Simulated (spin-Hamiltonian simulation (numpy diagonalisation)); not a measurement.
# Magnetic moment of Cr³⁺ against temperature and field

Computed from a spin Hamiltonian for Cr³⁺ in a powder, as isolated centres without exchange between them. Spin S = 3/2; g = 1.9713; no zero-field splitting. χ is taken as moment over field at 0.5 T.

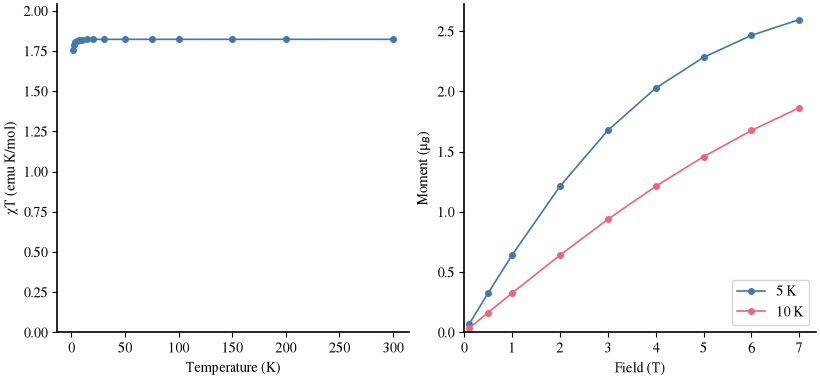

At 300 K χT is 1.822 emu K/mol, an effective moment of 3.82 μ_B. Free spins with S = 3/2 and these g values give the same: N_A μ_B² g² S(S + 1)/3k_B = 1.822. On cooling to 1.8 K it falls by 3.6 %. The field of 0.5 T used here begins to saturate the spins at such temperatures, which accounts for it. At 5 K and 7 T the moment is 2.60 μ_B, short of g S = 2.96 μ_B, as the temperature still disorders the spins.
